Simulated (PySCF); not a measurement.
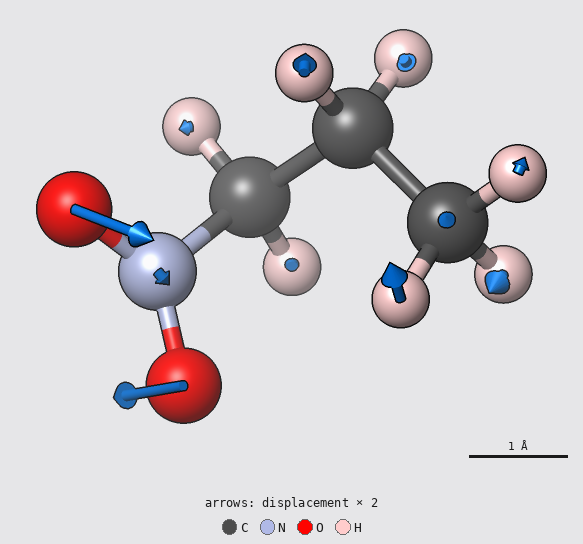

A relaxation of C3H7NO2. The starting structure is drawn; blue arrows show the displacements, magnified 2 times. The two geometries are superimposed by the best rigid fit.

Style: ball-and-stick. Shown at a tilt.

The start comes from GFN2-xTB. Its atoms were then displaced at random by about 0.01 Å.

Level of theory: PBE0-D3(BJ)/def2-TZVP geometry optimisation, gas phase in PySCF. 

Atoms of which element are displaced furthest, and by how much?

Oxygen: up to 0.64 Å, against 0.28 Å for hydrogen.

Describe the change and its energy.

The atom that moves furthest after the best rigid fit is an O atom (0.64 Å). By element the largest moves are O 0.64 Å, H 0.28 Å, N 0.10 Å, C 0.09 Å. Among the contacts that change: C–C 1.491 → 1.518 Å, N–O 1.188 → 1.210 Å, C–H 1.109 → 1.093 Å, C–H 1.076 → 1.088 Å. Among the angles between lasting bonds that change: C–C–H 113.4° → 111.3°. Among other motions, groups turn about C–N by about 30°. The energy falls by 0.105 eV in 14 geometry steps. Cost: 4.9 min on 1 thread of Arm Neoverse V1 (shared host).
